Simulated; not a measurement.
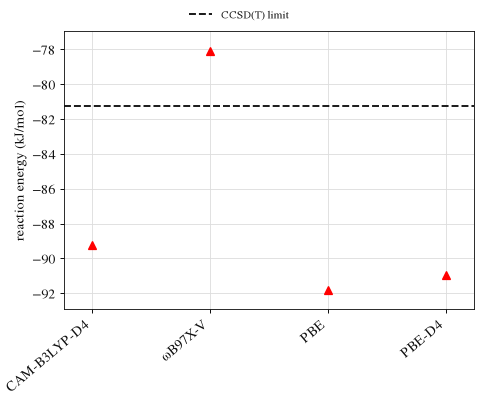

Electronic reaction energy of Ge₂H₆O ([GeH3][O][GeH3]) + H ([H]) [doublet] → Ge₂H₅O ([GeH2][O][GeH3]) [doublet] + H₂ ([H][H]) (SMILES in brackets) at several levels (functionals in def2-TZVPP unless a basis is named), isolated molecules at PBE0-D4 triple-zeta geometries, minima by their frequencies, no zero-point or thermal terms. The line is frozen-core CCSD(T) at the basis limit (MP2 extrapolated from triple and quadruple zeta, plus CCSD(T) less MP2 in a smaller set). No dispersion term is added to PBE.

Q: What range do the values span, the line included?

A: From −91.8 kJ/mol (PBE) to −78.1 kJ/mol (ωB97X-V).

Q: Give the values.

A:
| level | kJ/mol | less CCSD(T) limit |
| --- | --- | --- |
| CAM-B3LYP-D4 | −89.2 | −8.0 |
| ωB97X-V | −78.1 | 3.2 |
| PBE | −91.8 | −10.6 |
| PBE-D4 | −91.0 | −9.7 |
| CCSD(T) limit | −81.3 | 0.0 |

Caveats: no scalar relativity up to krypton; outer-core shells are correlated without core-valence functions, which makes the correlated values less sure.
